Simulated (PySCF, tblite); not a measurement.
# C4H10F2GeS: geometry, infrared bands and NMR shifts

What infrared bands and NMR shifts should C4H10F2GeS (`CCSC[CH2][GeH]([F])[F]`) show?

The runs use tblite 0.8.0 and PySCF 2.14.0, with density-fitted response routines of our own; the level of theory stands in each step. All values are computed, except where a source is named. Atoms are numbered from 0 throughout.

## Step 1: The starting structure

18 atoms, charge 0, multiplicity 1; geometry from: force field or distance geometry start.

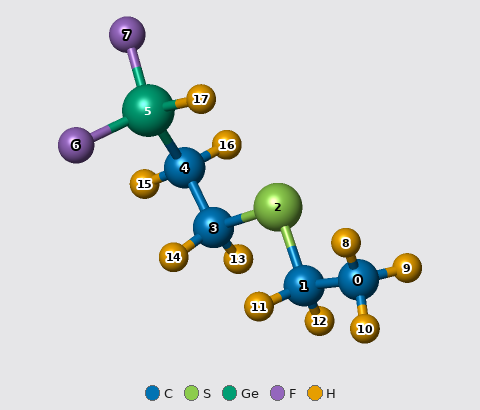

The starting geometry (carbon blue, sulfur green, germanium teal, fluorine purple, hydrogen amber), atoms numbered; sticks join atoms by distance.

## Step 2: Geometry optimisation with GFN2-xTB

What the job is given:

```
{"job": {"kind": "relax", "xc": "GFN2-xTB", "basis": "xTB"}, "charge": 0, "multiplicity": 1}
C      3.098500     1.001300    -0.304700
C      2.057300    -0.073700    -0.132900
S      0.420100     0.382700    -0.764700
C     -0.634900    -1.056300    -0.444100
C     -2.060600    -0.867200    -0.898800
Ge    -2.780100     0.652300     0.030800
F     -3.073200     0.211100     1.675500
F     -4.323900     1.079300    -0.671400
H      2.740500     1.971500     0.075400
H      3.428400     1.104300    -1.360400
H      4.009200     0.711300     0.268800
H      1.913800    -0.240400     0.977800
H      2.430700    -1.003400    -0.565700
H     -0.187100    -1.896600    -1.049100
H     -0.585800    -1.309000     0.662000
H     -2.657500    -1.789800    -0.653600
H     -2.001700    -0.714800    -2.004900
H     -1.802600     1.843500    -0.116400
```

On the command line:

```
OMP_NUM_THREADS=1 python probes_run.py task.json out
```

This one command runs all jobs of the session in turn.

Log:

```text
step      E/eV     max force
  0    -771.85289    2.130
  1    -772.04183    0.742
  2    -772.09601    0.653
  3    -772.13315    0.662
  4    -772.19127    0.688
  5    -772.23970    0.564
  6    -772.27465    0.443
  7    -772.29505    0.395
  8    -772.31187    0.285
  9    -772.32472    0.335
 10    -772.33727    0.271
 11    -772.34595    0.238
 12    -772.35281    0.194
 13    -772.35955    0.209
 14    -772.36589    0.259
 15    -772.37076    0.200
 16    -772.37393    0.121
 17    -772.37598    0.121
 18    -772.37803    0.155
 19    -772.38059    0.179
 20    -772.38321    0.148
 21    -772.38531    0.136
 22    -772.38678    0.068
 23    -772.38786    0.093
 24    -772.38874    0.082
 25    -772.38936    0.080
 26    -772.38976    0.048
 27    -772.39012    0.060
 28    -772.39054    0.058
 29    -772.39099    0.061
 30    -772.39140    0.049
 31    -772.39177    0.051
 32    -772.39213    0.062
 33    -772.39247    0.046
 34    -772.39274    0.042
 35    -772.39296    0.037
 36    -772.39322    0.041
 37    -772.39355    0.054
 38    -772.39393    0.059
 39    -772.39425    0.045
 40    -772.39449    0.031
 41    -772.39472    0.039
 42    -772.39497    0.044
 43    -772.39521    0.052
 44    -772.39541    0.040
 45    -772.39559    0.034
 46    -772.39581    0.040
 47    -772.39609    0.045
 48    -772.39642    0.050
 49    -772.39674    0.041
 50    -772.39704    0.042
 51    -772.39734    0.045
 52    -772.39769    0.067
 53    -772.39809    0.063
 54    -772.39853    0.050
 55    -772.39904    0.054
 56    -772.39965    0.071
 57    -772.40039    0.096
 58    -772.40121    0.081
 59    -772.40204    0.072
 60    -772.40289    0.074
 61    -772.40393    0.093
 62    -772.40532    0.122
 63    -772.40685    0.102
 64    -772.40813    0.081
 65    -772.40879    0.108
 66    -772.40980    0.144
 67    -772.41110    0.076
 68    -772.41232    0.050
 69    -772.41405    0.064
 70    -772.41518    0.081
 71    -772.41605    0.080
 72    -772.41701    0.063
 73    -772.41796    0.067
 74    -772.41932    0.110
 75    -772.42077    0.091
 76    -772.42260    0.125
 77    -772.42422    0.103
 78    -772.42582    0.088
 79    -772.42655    0.098
 80    -772.42758    0.069
 81    -772.42814    0.088
 82    -772.42870    0.078
 83    -772.42930    0.064
 84    -772.43012    0.105
 85    -772.43100    0.089
 86    -772.43203    0.084
 87    -772.43292    0.060
 88    -772.43364    0.059
 89    -772.43450    0.057
 90    -772.43522    0.060
 91    -772.43590    0.072
 92    -772.43656    0.065
 93    -772.43718    0.060
 94    -772.43764    0.084
 95    -772.43814    0.058
 96    -772.43868    0.047
 97    -772.43950    0.045
 98    -772.44017    0.053
 99    -772.44116    0.063
100    -772.44212    0.060
101    -772.44318    0.069
102    -772.44430    0.075
103    -772.44542    0.068
104    -772.44648    0.063
105    -772.44737    0.052
106    -772.44799    0.046
107    -772.44836    0.047
108    -772.44865    0.042
109    -772.44899    0.045
110    -772.44957    0.052
111    -772.45025    0.063
112    -772.45112    0.079
113    -772.45219    0.086
114    -772.45334    0.084
115    -772.45445    0.075
116    -772.45543    0.058
117    -772.45621    0.071
118    -772.45680    0.064
119    -772.45732    0.054
120    -772.45782    0.044
121    -772.45831    0.041
122    -772.45871    0.048
123    -772.45932    0.054
124    -772.45996    0.057
125    -772.46056    0.046
126    -772.46102    0.042
127    -772.46148    0.048
128    -772.46206    0.056
129    -772.46288    0.073
130    -772.46388    0.078
131    -772.46491    0.096
132    -772.46592    0.078
133    -772.46693    0.074
134    -772.46808    0.057
135    -772.46907    0.045
136    -772.46955    0.041
137    -772.46990    0.041
138    -772.47018    0.036
139    -772.47045    0.030
140    -772.47068    0.023
141    -772.47082    0.030
142    -772.47093    0.032
143    -772.47103    0.027
144    -772.47112    0.019
145    -772.47118    0.016
146    -772.47123    0.017
147    -772.47130    0.020
148    -772.47139    0.022
149    -772.47148    0.020
150    -772.47154    0.017
151    -772.47159    0.015
152    -772.47164    0.018
153    -772.47169    0.017
154    -772.47174    0.019
155    -772.47178    0.018
156    -772.47184    0.020
157    -772.47190    0.023
158    -772.47198    0.018
159    -772.47204    0.019
160    -772.47208    0.017
161    -772.47212    0.016
162    -772.47216    0.014
163    -772.47220    0.013
164    -772.47223    0.011
165    -772.47224    0.009
```

Hardware: 1 thread of Arm Neoverse V2, shared host.

The steps of the relaxation: (not every step is listed)

```tsv
step	energy from step 0 (eV)	largest force (eV/Å)
0	0.0000	2.1300
1	-0.1889	0.7416
2	-0.2431	0.6533
3	-0.2803	0.6623
4	-0.3384	0.6878
5	-0.3868	0.5638
6	-0.4218	0.4425
7	-0.4422	0.3950
8	-0.4590	0.2852
23	-0.5350	0.0929
38	-0.5410	0.0594
53	-0.5452	0.0633
68	-0.5594	0.0498
83	-0.5764	0.0636
98	-0.5873	0.0528
113	-0.5993	0.0865
128	-0.6092	0.0557
143	-0.6181	0.0269
158	-0.6191	0.0179
160	-0.6192	0.0168
161	-0.6192	0.0158
162	-0.6193	0.0145
163	-0.6193	0.0134
164	-0.6193	0.0110
165	-0.6194	0.0088
```

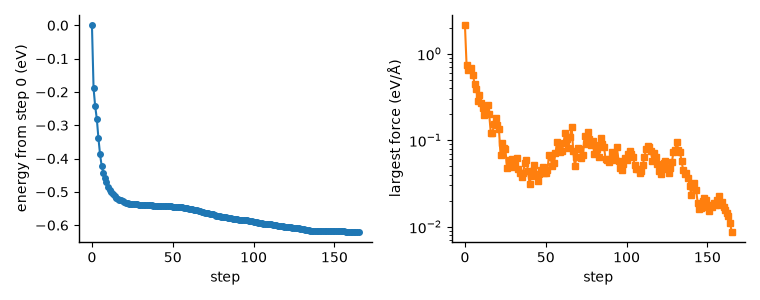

Energy and force, step by step.

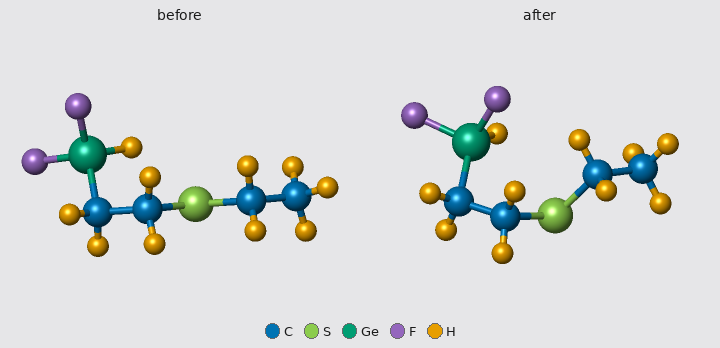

Before and after, at one scale.

Distances of close pairs at the start and the end, largest changes first:

```tsv
bond	before (Å)	after (Å)	change (Å)
C4–Ge5	1.921	1.998	+0.077
C3–H14	1.136	1.089	-0.047
Ge5–H17	1.548	1.503	-0.045
C1–H11	1.132	1.090	-0.042
C3–H13	1.128	1.091	-0.038
C4–H15	1.126	1.092	-0.034
Ge5–F6	1.728	1.757	+0.029
C4–H16	1.118	1.089	-0.029
```

The end geometry stands in the next job.

## Step 3: Harmonic vibrations with GFN2-xTB

What the job is given:

```
{"job": {"kind": "ir", "xc": "GFN2-xTB", "basis": "xTB"}, "charge": 0, "multiplicity": 1}
C      2.710697     1.076401    -0.059268
C      1.677784    -0.024013     0.079492
S      0.585168    -0.023709    -1.392758
C     -0.535480    -1.414507    -0.991664
C     -1.970160    -0.925017    -1.019230
Ge    -2.106599     0.797586    -0.015523
F     -1.416558     0.511560     1.574764
F     -3.797877     0.997935     0.394584
H      2.223628     2.044345    -0.150759
H      3.323197     0.912949    -0.942889
H      3.353844     1.091172     0.817498
H      1.052110     0.132125     0.958110
H      2.151817    -1.004761     0.127823
H     -0.370077    -2.208048    -1.721160
H     -0.259886    -1.766664     0.000996
H     -2.651471    -1.646847    -0.563528
H     -2.294783    -0.749807    -2.044208
H     -1.684115     2.205620    -0.328698
```

Log:

```text
mode    cm-1     km/mol
  1      25.5      1.66
  2      37.4      1.20
  3      81.4     11.93
  4      82.3      6.02
  5      89.2      3.08
  6     139.0     15.51
  7     174.6     18.94
  8     183.9     19.76
  9     214.9      3.13
 10     216.7      2.17
 11     315.1      1.71
 12     367.4      6.52
 13     448.0    118.88
 14     464.5    177.98
 15     536.1     13.14
 16     575.8     75.32
 17     608.2    100.50
 18     679.9     14.24
 19     692.0     14.77
 20     761.9     24.59
 21     808.5      4.42
 22     884.3      5.21
 23    1019.7      4.88
 24    1027.5      0.61
 25    1027.8      3.65
 26    1064.5      4.11
 27    1090.4      0.49
 28    1127.7     14.30
 29    1225.0      1.03
 30    1229.5      0.21
 31    1241.0     17.42
 32    1260.4     10.01
 33    1405.4      8.53
 34    1418.1      5.52
 35    1441.0      0.23
 36    1448.0      0.59
 37    1482.0      6.77
 38    1492.3      2.86
 39    1914.0    254.00
 40    2950.6     12.16
 41    2976.7     18.23
 42    2978.2      8.81
 43    2986.8      2.59
 44    2989.1      8.94
 45    3000.7      9.95
 46    3036.3     25.43
 47    3041.7     22.35
 48    3045.2     10.34
```

Hardware: 1 thread of Arm Neoverse V2, shared host.

Which atoms move in the most intense modes:

```tsv
cm⁻¹	km/mol	atoms
448	118.9	F6 56 %, Ge5 15 %, F7 15 %
464	178.0	F7 58 %, Ge5 24 %, F6 17 %
576	75.3	H17 73 %, C4 12 %
608	100.5	H17 92 %
762	24.6	H15 27 %, C3 27 %, C4 17 %, H16 11 %
1914	254.0	H17 98 %
3036	25.4	H10 89 %
3042	22.4	H8 45 %, H9 44 %
```

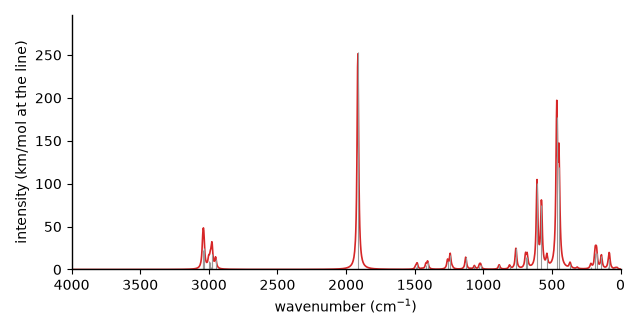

The infrared spectrum from these modes, unscaled. Lines are broadened to a width of 14 cm⁻¹ (Lorentzian).

## Step 4: NMR shieldings: PBE0/pcSseg-1

The job, as its differences from that of step 3:

```diff
@@ -1,2 +1,2 @@
-{"job": {"kind": "ir", "xc": "GFN2-xTB", "basis": "xTB"}, "charge": 0, "multiplicity": 1}
+{"job": {"kind": "nmr", "xc": "PBE0", "basis": "pcSseg-1"}, "charge": 0, "multiplicity": 1}
 C      2.710697     1.076401    -0.059268
```

Method: GIAO PBE0/pcSseg-1 NMR shielding, non-relativistic, gas phase.

Log:

```text
coarse grid: 69776 points
cycle   1  E = -2832.1756701189  dE = -1.248e-01  |g| = 1.221e+00  |ddm| = 3.847e+00
cycle   2  E = -2831.9191708900  dE =  2.565e-01  |g| = 1.793e+00  |ddm| = 1.762e+00
cycle   3  E = -2832.3433118218  dE = -4.241e-01  |g| = 2.079e-01  |ddm| = 1.175e+00
cycle   4  E = -2832.3493682186  dE = -6.056e-03  |g| = 7.158e-02  |ddm| = 1.724e-01
cycle   5  E = -2832.3501003001  dE = -7.321e-04  |g| = 1.091e-02  |ddm| = 5.328e-02
cycle   6  E = -2832.3501282577  dE = -2.796e-05  |g| = 4.342e-03  |ddm| = 1.574e-02
cycle   7  E = -2832.3501328249  dE = -4.567e-06  |g| = 7.922e-04  |ddm| = 4.434e-03
final grid: 146544 points
cycle   8  E = -2832.3500836357  dE = -1.971e-08  |g| = 1.045e-03  |ddm| = 2.719e-03
cycle   9  E = -2832.3500833853  dE =  2.504e-07  |g| = 1.442e-03  |ddm| = 2.199e-03
cycle  10  E = -2832.3500839087  dE = -5.234e-07  |g| = 8.997e-05  |ddm| = 1.271e-03
cycle  11  E = -2832.3500839108  dE = -2.144e-09  |g| = 1.787e-05  |ddm| = 1.171e-04
cycle  12  E = -2832.3500839109  dE = -7.003e-11  |g| = 4.753e-06  |ddm| = 1.819e-05
converged SCF energy = -2832.3500839109

GIAO shielding tensors (ppm)
atom      isotropic    diamagn.    paramagn.     s11        s22        s33       span
  0 C      172.785     245.952     -73.167    161.122    167.978    189.256     28.134
  1 C      149.914     253.263    -103.349    115.815    161.259    172.668     56.854
  2 S      483.704    1059.862    -576.158    290.176    419.687    741.249    451.073
  3 C      153.401     253.221     -99.820    134.730    148.044    177.429     42.698
  4 C      151.051     255.814    -104.763    109.733    169.873    173.547     63.813
  5 Ge    1302.210    2753.243   -1451.033   1181.694   1272.996   1451.941    270.247
  6 F      358.664     479.769    -121.105    278.241    380.652    417.098    138.857
  7 F      328.733     473.496    -144.763    236.532    359.254    390.414    153.882
  8 H       30.586      29.880       0.706     25.621     29.946     36.192     10.571
  9 H       30.545      28.528       2.018     25.693     28.594     37.349     11.656
 10 H       30.296      27.692       2.604     25.421     27.061     38.406     12.985
 11 H       28.401      33.726      -5.325     21.975     30.261     32.967     10.992
 12 H       29.062      32.251      -3.189     23.672     28.383     35.130     11.458
 13 H       28.437      30.953      -2.517     22.014     27.496     35.799     13.785
 14 H       29.232      33.579      -4.346     25.620     28.831     33.246      7.626
 15 H       29.438      29.437       0.002     23.416     27.580     37.320     13.904
 16 H       29.437      30.260      -0.823     24.957     28.627     34.728      9.772
 17 H       25.023      27.427      -2.404     17.431     21.315     36.322     18.891
```

Run time: 47 s. Hardware: 1 thread of Arm Neoverse V2, shared host; peak memory 0.94 GiB.

The references, computed at this level on geometries of the same kind, shield at (ppm): ¹H TMS 31.72, ¹³C TMS 186.9, ¹⁹F CFCl3 170.9, ³³S CS2 504, ⁷³Ge GeMe4 1331. Their shielding less the atom's gives the shift. The references are single molecules in the gas phase, so shifts against H2O, NH3, PH3, H3PO4 or CFCl3 are not on the usual liquid scales and can be off by tens of ppm. Atoms listed in one row are averaged.

```tsv
atoms	environment	σ (ppm)	δ (ppm)
C1	sp3 CH2 bonded to S	149.9	37.0
C4	sp3 CH2 bonded to Ge	151.1	35.9
C3	sp3 CH2 bonded to S	153.4	33.5
C0	methyl carbon	172.8	14.1
H17	hydrogen on a germanium bonded to C, 2 F	25.02	6.69
H11, H12	hydrogen on an sp3 CH2 bonded to S	28.73	2.99
H13, H14	hydrogen on an sp3 CH2 bonded to S	28.83	2.88
H15, H16	hydrogen on an sp3 CH2 bonded to Ge	29.44	2.28
H8, H9, H10	hydrogen on a methyl carbon	30.48	1.24
S2	sulfide sulfur	484	20
Ge5	germanium bonded to C, 2 F, H	1302	29
F6, F7	fluorine bonded to Ge	343.7	-172.8
```

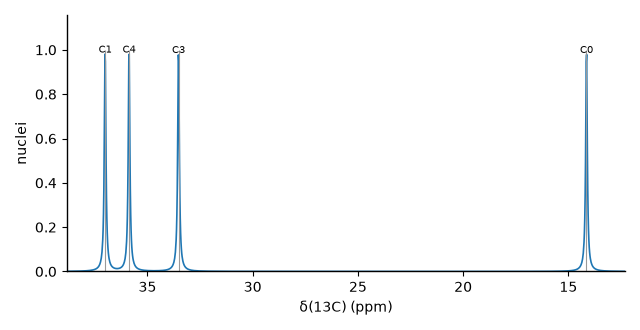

¹³C lines at the computed shifts, without couplings. Lines are broadened to a width of 0.09 ppm (Lorentzian).

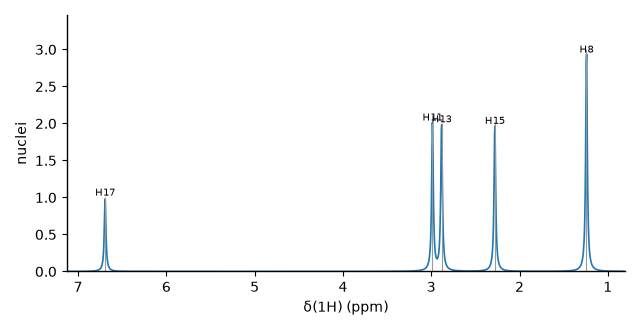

¹H lines at the computed shifts, without couplings. Lines are broadened to a width of 0.02 ppm (Lorentzian).

Charges from the same density, by scheme (e):

```tsv
atoms	Mulliken	IAO	Hirshfeld	ESP fit
C0	-0.27	-0.42	-0.12	-0.40
C1	-0.38	-0.32	-0.06	0.19
S2	-0.08	0.06	0.02	-0.37
C3	-0.29	-0.33	-0.07	0.29
C4	-0.50	-0.51	-0.14	-0.40
Ge5	1.13	1.28	0.52	0.84
F6, F7	-0.51	-0.54	-0.26	-0.37
```

Mulliken charges:

C0 -0.27; C1 -0.38; S2 -0.08; C3 -0.29; C4 -0.50; Ge5 1.13; F6 -0.51; F7 -0.51; H8 0.13; H9 0.13; H10 0.13; H11 0.18; H12 0.16; H13 0.17; H14 0.17; H15 0.17; H16 0.16; H17 0.00

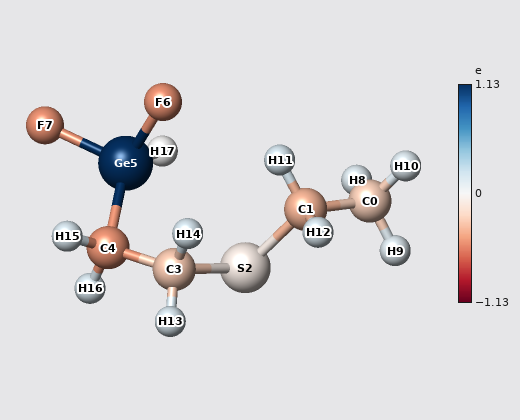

Mulliken charges, as colours on the atoms.

Mayer bond orders: C0–C1 1.06, C1–S2 0.97, S2–C3 0.97, C3–C4 1.00, C4–Ge5 0.91, Ge5–F6 0.76, Ge5–F7 0.79.

## Step 5: Outcome

| quantity | value |
| --- | --- |
| strongest single infrared mode (GFN2-xTB) | 1914 cm⁻¹, 254 km/mol |
| zero-point energy (GFN2-xTB) | 81.9 kcal/mol |
| ¹³C shifts against TMS (PBE0/pcSseg-1) | 37.0, 35.9, 33.5, 14.1 ppm |
| ¹H shifts against TMS (PBE0/pcSseg-1, means over atoms taken as alike) | 6.69, 2.99, 2.88, 2.28, 1.24 ppm |
| ³³S shifts against CS2 (PBE0/pcSseg-1) | 20 ppm |
| ⁷³Ge shifts against GeMe4 (PBE0/pcSseg-1) | 29 ppm |
| ¹⁹F shifts against CFCl3 (PBE0/pcSseg-1, means over atoms taken as alike) | -172.8 ppm |

In words: The optimisation took 165 steps and gained 0.619 eV; among the close pairs (by a distance rule), C4–Ge5 changed most, from 1.921 to 1.998 Å. All 48 modes are real, so the xTB geometry is a minimum. The strongest single mode, at 1914 cm⁻¹, moves mainly H17. GFN2-xTB is a fitted tight-binding method: band positions and strengths are rough. Its intensities can rank the bands wrongly. At PBE0/pcSseg-1: The widest tensor belongs to S2: span 451 ppm, with a paramagnetic part of -576 ppm. Spin-orbit coupling is left out, which matters for shieldings and couplings at and beside the heavy atoms.
